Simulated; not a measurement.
**Single-point calculation of Rh**

The run: single-point calculation of Rh (slab, 5 atoms in the cell). Method and program: DFT, r2SCAN, PAW with the program's default frozen-core files, scalar-relativistic, no spin polarisation.

It belongs to a series of runs on one base structure; here: field of 0.3 V/A along the normal, PAW files.

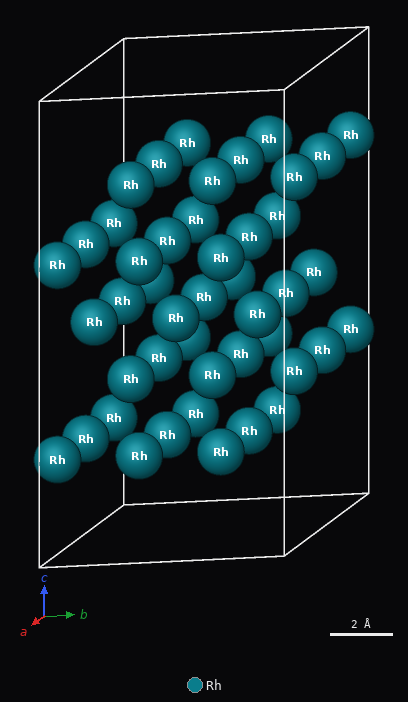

The structure (spheres-only view of the 3 × 3 repeat of the cell, with the vacuum cut short, seen slightly off an axis).

Input file
```yaml
crystal:
  lattice:
    - [2.6875107702, 0.0, 0.0]
    - [-1.3437553851, 2.3274526, 0.0]
    - [0.0, 0.0, 24.7774]
  atoms:
    - { symbol: Rh, position: [0.8333333333, 0.1666666667, 0.324732972] }
    - { symbol: Rh, position: [0.1666666667, 0.8333333333, 0.4116068306] }
    - { symbol: Rh, position: [0.5, 0.5, 0.5000000012] }
    - { symbol: Rh, position: [0.8333333333, 0.1666666667, 0.5883931688] }
    - { symbol: Rh, position: [0.1666666667, 0.8333333333, 0.6752670274] }
kpoints:
  mp_grid: { grid: [15, 15, 1] }
scf:
  occupations: { method: fermi_dirac, width: 0.08 }
hamiltonian:
  xc: r2scan
  pseudopotentials: { kind: paw }
output:
  forces: true
  stress: true
  eigenvalues: true
efield:
  axis: 3
  amplitude: 0.3
  dipole_correction: true
```

Machine: 2 threads of Intel Xeon (Sapphire Rapids), 64 GiB of memory available, shared host.

Launched with:
```bash
dft run input.yaml --threads 2 --pin off --max-ram 4096MiB --backend cpu --events-out ev --progress --plain --runs-dir out
```

What the program printed
```
Engine: dft, x86_64-unknown-linux-gnu
Pseudopotentials: kind: paw
Pseudopotential: Rh, paw, valence charge 17, recommended cutoff 500 eV (meta_gga), Rh.paw
Functional definition: r2SCAN
  parameter k0 = 0.174
  parameter k1 = 0.065
  parameter a1 = 4.9479
  exchange = r2scan_x(k0 = k0, k1 = k1, a1 = a1)
  correlation = r2scan_c
Crystal: 5 atoms, lattice volume = 154.984 Å³
Basis set: ecut = 500 eV, 3883 PW (Γ), exchange–correlation on 80×80×768 points (64 copies of the dense FFT grid, shifted against one another)
Bands: 51, of which v1, the nominal top of the filled ones, is band 43 counted from 1 (42 counted from 0)
Symmetry: 6 space group operations
k-points: 27 of 225 (time reversal used)
Non-local potential: Rh, projectors of the file, l = 0: 3, l = 1: 2, l = 2: 2, l = 3: 1
PAW form: soft (Blöchl's): semilocal exchange-correlation on the pseudo side does not see the compensation charge
PAW frozen core: Rh, regenerated for the run's functional (the file was generated under x = pbe(κ = 0.804, μ = 0.2195149727645171), c = pbe(β = 0.06672455060314922))
PAW one-centre angular grid: Rh, 590 points (default); XC on 160 Gauss nodes
Initial density: superposition of atomic densities (neutral atoms: chi_scale 0, normalization atom), corrected by the library's trained network
Initial wavefunctions: pseudopotential atomic-orbital guess
Functional: x = r2scan, c = r2scan; τ floored in thin density (d = 2e-4 eV/Å³)
SCF iter   1: F=—  HF=-32078.248437 eV  |F-HF|=—  |Δ(HF+E_count)|=         —  Δρ=1.20e-1  dr2=5.23e2  dr2_τ=1.86e0  ethr=1.77e-3  p=-0.000 e·Å  D=-1.75e-10 V/Å  ΔV_dip=0.00 eV  dr2_dipole=2.96e2  V_vac-E_F(+/−)=8.31/1.81 eV  ⟨swp⟩=8.6  Hψ=6497  notcnv=0  defer=8
efield: sawtooth ramp at fractional position 0.9500 (placed from the atoms, in the widest stretch of the axis that holds none; the zero of the levels goes with the place), width 0.1000; the density the first Hamiltonian is built on has a dipole p = -0.000 e·Å; the dipole correction subtracts the counter field D = -1.75e-10 V/Å, which shifts the + side's vacuum level by +0.00 eV against the − side's; the planar-averaged density in the ramp window peaks in size at 1.4e-4 e/Å³
preconditioner: auto → LDOS  [metal: Δε(μ)=0.020 eV  Ē_g=6.032 eV  σ=0.080 eV  W_gap=0.06  n_scr=18 (ndim 8)  ℏωp=20.0 eV  f_vac=0.513  D(μ)=5.27/eV (n_scr^D=18)  β→1.0]
SCF iter   2: F=—  HF=-32076.752880 eV  |F-HF|=—  |Δ(HF+E_count)|=    1.50e0  Δρ=1.25e-1  dr2=3.59e2  dr2_τ=7.07e0  ethr=1.77e-3  p=0.149 e·Å  D=1.74e-1 V/Å  ΔV_dip=-4.31 eV  dr2_dipole=1.88e2  V_vac-E_F(+/−)=5.94/3.75 eV  ⟨swp⟩=3.5  Hψ=2529  notcnv=0  defer=14
SCF iter   3: F=—  HF=-32075.206980 eV  |F-HF|=—  |Δ(HF+E_count)|=    1.55e0  Δρ=6.68e-2  dr2=1.01e2  dr2_τ=4.55e-1  ethr=1.77e-3  p=0.131 e·Å  D=1.53e-1 V/Å  ΔV_dip=-3.79 eV  dr2_dipole=5.46e1  V_vac-E_F(+/−)=6.22/3.51 eV  ⟨swp⟩=2.2  Hψ=1568  notcnv=0  defer=14
SCF iter   4: F=—  HF=-32074.705345 eV  |F-HF|=—  |Δ(HF+E_count)|=   5.02e-1  Δρ=1.27e-2  dr2=8.75e-1  dr2_τ=2.02e-2  ethr=1.77e-3  p=0.116 e·Å  D=1.35e-1 V/Å  ΔV_dip=-3.35 eV  dr2_dipole=4.00e-1  V_vac-E_F(+/−)=6.66/3.51 eV  ⟨swp⟩=2.8  Hψ=2291  notcnv=0  defer=15
SCF iter   5: F=—  HF=-32074.684320 eV  |F-HF|=—  |Δ(HF+E_count)|=   2.10e-2  Δρ=3.91e-3  dr2=9.46e-2  dr2_τ=1.63e-3  ethr=1.03e-3  p=0.117 e·Å  D=1.36e-1 V/Å  ΔV_dip=-3.38 eV  dr2_dipole=4.68e-2  V_vac-E_F(+/−)=6.62/3.49 eV  ⟨swp⟩=2.0  Hψ=1517  notcnv=0  defer=15
SCF iter   6: F=—  HF=-32074.687540 eV  |F-HF|=—  |Δ(HF+E_count)|=   3.22e-3  Δρ=2.00e-3  dr2=2.22e-2  dr2_τ=3.85e-4  ethr=1.11e-4  p=0.122 e·Å  D=1.42e-1 V/Å  ΔV_dip=-3.52 eV  dr2_dipole=9.04e-3  V_vac-E_F(+/−)=6.56/3.57 eV  ⟨swp⟩=2.0  Hψ=1896  notcnv=0  defer=15
SCF iter   7: F=—  HF=-32074.687286 eV  |F-HF|=—  |Δ(HF+E_count)|=   2.54e-4  Δρ=1.01e-3  dr2=7.69e-3  dr2_τ=7.12e-5  ethr=2.62e-5  p=0.123 e·Å  D=1.44e-1 V/Å  ΔV_dip=-3.57 eV  dr2_dipole=3.43e-3  V_vac-E_F(+/−)=6.54/3.61 eV  ⟨swp⟩=1.8  Hψ=1738  notcnv=0  defer=15
SCF iter   8: F=—  HF=-32074.687175 eV  |F-HF|=—  |Δ(HF+E_count)|=   1.11e-4  Δρ=2.25e-4  dr2=2.65e-4  dr2_τ=4.02e-6  ethr=9.05e-6  p=0.124 e·Å  D=1.45e-1 V/Å  ΔV_dip=-3.60 eV  dr2_dipole=4.03e-5  V_vac-E_F(+/−)=6.53/3.63 eV  ⟨swp⟩=1.6  Hψ=1492  notcnv=0  defer=15
SCF iter   9: F=—  HF=-32074.687178 eV  |F-HF|=—  |Δ(HF+E_count)|=   3.75e-6  Δρ=8.01e-5  dr2=3.29e-5  dr2_τ=5.66e-7  ethr=3.12e-7  p=0.125 e·Å  D=1.46e-1 V/Å  ΔV_dip=-3.61 eV  dr2_dipole=1.18e-6  V_vac-E_F(+/−)=6.52/3.63 eV  ⟨swp⟩=2.0  Hψ=1946  notcnv=0  defer=15
SCF iter  10: F=—  HF=-32074.687511 eV  |F-HF|=—  |Δ(HF+E_count)|=   3.33e-4  Δρ=2.24e-5  dr2=5.32e-6  dr2_τ=9.32e-8  ethr=3.87e-8  p=0.125 e·Å  D=1.46e-1 V/Å  ΔV_dip=-3.62 eV  dr2_dipole=1.78e-6  V_vac-E_F(+/−)=6.52/3.64 eV  ⟨swp⟩=2.0  Hψ=1818  notcnv=0  defer=15
SCF iter  11: F=—  HF=-32074.687511 eV  |F-HF|=—  |Δ(HF+E_count)|=   9.71e-8  Δρ=8.08e-6  dr2=1.10e-7  dr2_τ=9.96e-9  ethr=6.26e-9  p=0.125 e·Å  D=1.46e-1 V/Å  ΔV_dip=-3.62 eV  dr2_dipole=4.96e-9  V_vac-E_F(+/−)=6.52/3.64 eV  ⟨swp⟩=1.8  Hψ=1835  notcnv=0  defer=15
SCF iter  12: F=-32074.687511 eV  HF=-32074.687511 eV  |F-HF|=7.95e-8  |Δ(HF+E_count)|=   2.00e-8  Δρ=2.52e-6  dr2=5.98e-8  dr2_τ=4.99e-10  ethr=1.18e-10  p=0.125 e·Å  D=1.46e-1 V/Å  ΔV_dip=-3.62 eV  dr2_dipole=2.94e-8  V_vac-E_F(+/−)=6.52/3.64 eV  ⟨swp⟩=12.2  Hψ=6107  notcnv=0
SCF 1 converged in 12 iterations: F = -32074.687511 eV  dr2 = 5.98e-8
  greatest PAW one-centre occupation: 1.000 electrons in one spin orbital (limit 2), on the Rh atom at site 4 (counted from 0), in its partial waves of l = 1
```

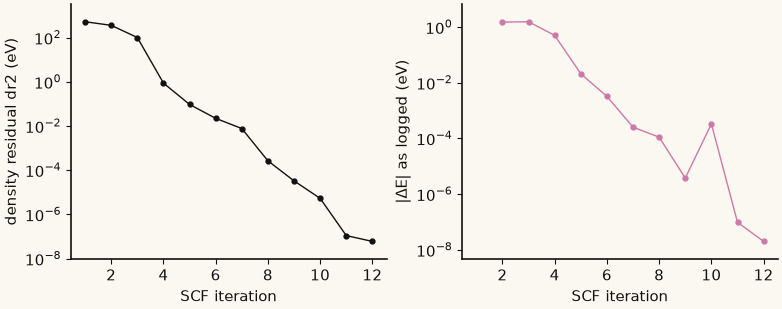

Convergence of the self-consistent field: density residual dr2 and size of the energy change against the SCF iteration. The residual falls at every step.

```
SCF converged after 12 iterations
Free energy (F): -32074.687511 eV
Harris-Foulkes:  -32074.687511 eV  (|F-HF|=7.95e-8)
Internal energy: -32074.531261 eV  (E = F + TS)
E sigma→0 (E₀):  -32074.609386 eV
Entropy (-TS):   -0.156251 eV (-31.250 meV/atom)
Fermi energy:    6.982658 eV
Dipole field:    D = 0.146377 V/Å  (p = 0.125371 e·Å, saw-weighted, corrected)
Work function:   not extracted (applied field tilts the vacuum); planar V_es + V_field profile in the machine report
Levels:          The Fermi level and band energies are counted from a zero that moves with the ramp; work functions are not
--- Per-component energies (eV) ---
  E_band       = -1791.222356
  E_kinetic    = 2862.990561
  E_local      = -146586.038803  (includes V_loc(G=0)·N_el)
  E_nonlocal   = 1779.976024
  E_hartree    = 71493.837311
  E_xc         = -1081.109597
  E_vxc        = -1566.629839  (∫ρ·V_xc dr)
  E_paw        = -18022.207000  (= ΣΔE_a)
  E_vpaw       = -1375.461685  (= ΣTr[D̂ρ^β])
  E_aug_tail   = 0.003307  (compensation charges beyond the density's cutoff)
  E_vtau       = 106.286853  (kinetic-family band-sum trace: ∫τ·v_τ [+ j·A + Jᵃ·Aᵃ] dr)
  E_efield     = -0.028436  (sawtooth field / dipole correction)
  E_vefield    = -0.019260  (∫n·V_field dr)
  E_ewald      = 57479.895170
  E_core_change = -1.849797  (= ΣΔE_core)
  E_smearing   = -0.156251  (= −TS)
  E_closure    = 0.000000  (closes the sum)
  Σ components = -32074.687511   (vs F -32074.687511, Δ=0.00e0)
--- Forces (eV/Å), atoms counted from 1 ---
  atom   1  Rh     0.00000000    -0.00000000    -0.00420572
  atom   2  Rh    -0.00000000     0.00000000    -0.00216926
  atom   3  Rh     0.00000000    -0.00000000     0.00944315
  atom   4  Rh     0.00000000    -0.00000000    -0.00122537
  atom   5  Rh    -0.00000000     0.00000000    -0.00183571
  max |Σ_I F_I| component: 7.09e-6 eV/Å
--- Stress (GPa, compression-positive) ---
       -2.496069       0.000000      -0.000000
       -0.000000      -2.496069       0.000000
       -0.000000       0.000000       0.012514
  P = ⅓ Tr σ = -1.6599 GPa (-16.599 kbar)
--- Band table (eV; the first three rows and the last of 27) ---
  k-point 0: bands = ["-74.1908", "-74.1652", "-74.0874", "-73.6737", "-73.6716", "-41.5468", "-41.3273", "-41.0181", "-40.9344", "-40.9344", "-40.9160", "-40.9160", "-40.8345", "-40.8345", "-40.5946", "-40.5793", "-40.4795", "-40.4795", "-40.4773", "-40.4773", "-0.8432", "0.0716", "0.6835", "1.0729", "1.0759", "3.6971", "3.7440", "3.7440", "3.7859", "3.9142", "3.9142", "3.9736", "3.9736", "4.2727", "4.3964", "4.3964", "4.4554", "4.4554", "5.5853", "5.8766", "5.8766", "5.9710", "5.9710", "6.4402", "6.4402", "7.1293", "7.1293", "7.4580", "7.5089", "7.5089", "8.1900"]
  k-point 1: bands = ["-74.1864", "-74.1616", "-74.0846", "-73.6702", "-73.6681", "-41.5379", "-41.3243", "-41.0305", "-40.9599", "-40.9419", "-40.9310", "-40.9224", "-40.8610", "-40.8396", "-40.5915", "-40.5789", "-40.5045", "-40.5022", "-40.4855", "-40.4833", "-0.6805", "0.2293", "0.8225", "1.2152", "1.2309", "3.5357", "3.5771", "3.6573", "3.8597", "3.9076", "3.9913", "3.9948", "4.0940", "4.1633", "4.3869", "4.4645", "4.4910", "4.5716", "5.1913", "5.7283", "5.7284", "6.0294", "6.0621", "6.4373", "6.4492", "6.6456", "7.0930", "7.1355", "7.5198", "8.2702", "9.1059"]
  k-point 2: bands = ["-74.1740", "-74.1512", "-74.0766", "-73.6604", "-73.6583", "-41.5124", "-41.3179", "-41.0825", "-41.0301", "-40.9629", "-40.9592", "-40.9406", "-40.9301", "-40.8543", "-40.5911", "-40.5882", "-40.5682", "-40.5619", "-40.5027", "-40.5005", "-0.2238", "0.6551", "1.1882", "1.5778", "1.6536", "3.1058", "3.2968", "3.3827", "3.6680", "3.8749", "4.1275", "4.1593", "4.2296", "4.3041", "4.4407", "4.4767", "4.6887", "4.7229", "4.9081", "5.4092", "5.5776", "5.7583", "5.9645", "6.0342", "6.4688", "6.5458", "7.1482", "7.5486", "7.7508", "9.2836", "10.3760"]
  k-point 26: bands = ["-74.0720", "-74.0678", "-74.0201", "-73.5831", "-73.5810", "-41.4251", "-41.3997", "-41.3983", "-41.3406", "-41.3087", "-41.3083", "-41.1298", "-41.1282", "-41.0501", "-40.8869", "-40.8832", "-40.8423", "-40.8413", "-40.5533", "-40.5533", "1.9034", "1.9172", "1.9177", "2.2984", "2.5065", "2.5065", "2.6671", "3.0002", "3.0008", "3.6558", "3.9260", "3.9264", "4.4454", "4.4504", "4.4537", "4.5241", "5.5191", "5.5202", "5.8273", "5.9974", "6.9517", "6.9585", "7.2589", "7.3335", "7.3368", "14.2459", "14.2470", "14.4150", "14.7842", "15.2140", "15.2441"]
```

Summary

| quantity | value |
| --- | --- |
| outcome | converged |
| electrons treated | 85 |
| free energy | −32074.6875 eV |
| Fermi energy | 6.983 eV |
| largest force (length of the vector) | 0.009 eV/Å |
| wall time | 25 s (CPU time 45 s) |
| peak memory | 0.77 GiB |
